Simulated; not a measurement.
**Atomic calculation, with input and output: Fr²⁺**

- system: Fr²⁺ (Z = 87, 85 electrons) in the configuration [Xe] 4f14 5d10 6s2 6p3 7p2 (high spin).
- method: scalar-relativistic Kohn-Sham, revPBE, spin-polarised, spherical densities, finite nucleus (the in-house radial solver)

### Input
```
Z 87
configuration [Hg] 6p3 7p2
relativity scalar-relativistic
functional pbe_r,pbe
spin polarised
nucleus finite rms 5.6951 fm
c 137.035999084
```

Energies in input and log are in hartree, lengths in bohr (the nuclear radius in fm).

Launched within a batch (the task file carries these settings):
```bash
python <driver script> task.json out
```

### The program's output
```
1s      1   1.0000       -3724.11867547
2s      1   1.0000        -682.18595014
2p      1   3.0000        -577.07516594
3s      1   1.0000        -169.03764853
3p      1   3.0000        -139.39665735
3d      1   5.0000        -111.38921096
4s      1   1.0000         -41.65231376
4p      1   3.0000         -31.94545995
4d      1   5.0000         -21.40829311
4f      1   7.0000          -9.97045979
5s      1   1.0000          -9.13215104
5p      1   3.0000          -6.26443922
5d      1   5.0000          -3.10253354
6s      1   1.0000          -1.97935558
6p      1   3.0000          -1.30930477
7p      1   2.0000          -0.45390311
1s      2   1.0000       -3724.11468464
2s      2   1.0000        -682.18425254
2p      2   3.0000        -577.07216842
3s      2   1.0000        -169.03524023
3p      2   3.0000        -139.39392322
3d      2   5.0000        -111.38665761
4s      2   1.0000         -41.64831395
4p      2   3.0000         -31.94121565
4d      2   5.0000         -21.40352261
4f      2   7.0000          -9.96522852
5s      2   1.0000          -9.12109523
5p      2   3.0000          -6.25372677
5d      2   5.0000          -3.08109683
6s      2   1.0000          -1.87928914
6p      2   0.0000          -1.20006918
7p      2   0.0000          -0.35408407
Etot -24246.512761105147
Ekin 27890.99005651921
Encl -60800.88104727776
Eh 9090.738778321152
Exc -427.36054866775004
err 3.937827642347442e-09
it 16
```

### Slater integrals of the outer shells (hartree)

```tsv
integral	value
F0(7p,7p)	0.1999
F2(7p,7p)	0.1131
F0(7p,6p)	0.2444
F2(7p,6p)	0.0728
G0(7p,6p)	0.0131
G2(7p,6p)	0.0189
F0(7p,6s)	0.2498
G1(7p,6s)	0.0239
```

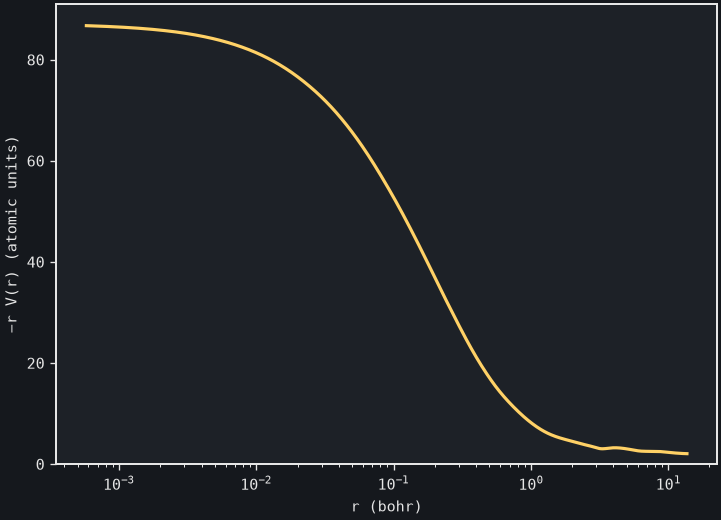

**Figure 1.** The screened charge −r V(r) of the Kohn-Sham potential of spin up. Close to the nucleus it reaches 86.7, near the nuclear charge 87; inside the finite nucleus, left of the plot, it would fall to zero. It falls through 44.5, midway between the nuclear and the ionic charge, at r = 0.15 bohr, and stands at 2.06 at the end of the plot (r = 14 bohr); the net charge is +2. The exact potential would level off one unit above the net charge.

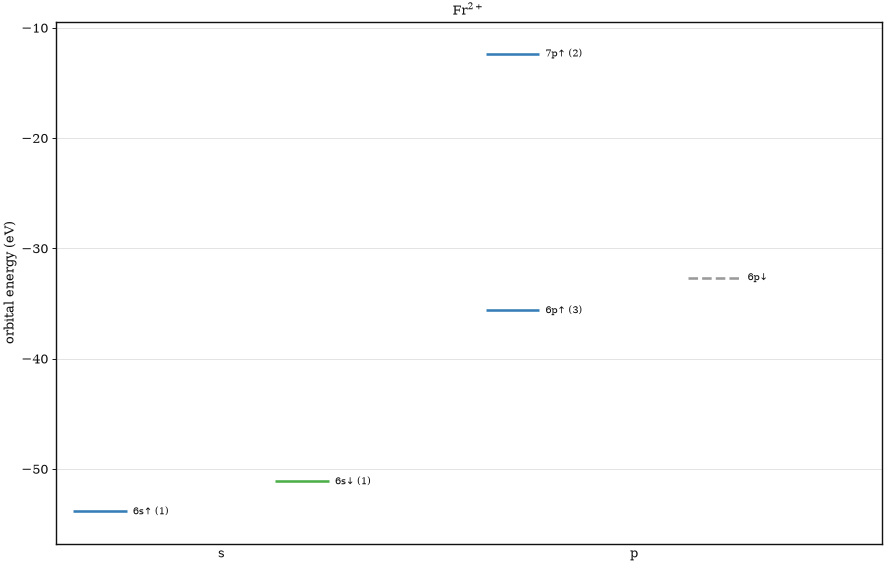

**Figure 2.** The outer levels are drawn by angular momentum (occupations in brackets, up spins at the left of each column and down spins at the right, empty levels dashed). The highest occupied level is 7p up at −12.4 eV. From the top down the occupied levels run 7p up (−12.4 eV), 6p up (−35.6 eV), 6s down (−51.1 eV), 6s up (−53.9 eV). The lowest empty level drawn is 6p down at −32.7 eV. The largest exchange splitting (down less up) among the shells drawn in both spins is that of 6p, 2.97 eV. The order isn't aufbau: the empty 6p down level lies under the highest occupied one.

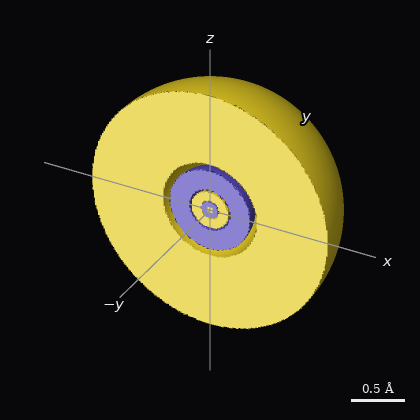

**Figure 3.** The 6s orbital of down spin. The radial function comes from the spherical calculation and is multiplied by a real spherical harmonic; the overall sign is chosen so that the largest lobe of P(r) is positive; at the scalar-relativistic level it is the large component. The surface of constant |ψ| that holds about 90 % of the electron is drawn, yellow where ψ is positive and blue where it is negative, with the half in front of the xz plane cut away and the cut face painted. It has no angular node and 5 radial nodes, at r = 0.0170, 0.0690, 0.177, 0.394 and 0.878 bohr. The outermost maximum of P² lies at 1.54 bohr, ⟨r⟩ = 1.68 bohr, 90 % of the charge lies within 2.39 bohr, and the eigenvalue is −51.1 eV, with 1 electron in the shell for this spin.

### Key numbers

| quantity | value |
| --- | --- |
| outcome | converged |
| total energy | −24246.5128 hartree |
| kinetic energy | 27890.9901 hartree |
| electron–nucleus energy | −60800.8810 hartree |
| Hartree energy | 9090.7388 hartree |
| exchange–correlation energy | −427.360549 hartree |
| radius at density 0.001 e/bohr³ | 5.57 bohr |
| SCF iterations | 16 |
| hardware | 1 CPU thread, shared host |

Cost: the run behind this took 0.32 s (wall time) on one thread (processor not recorded).
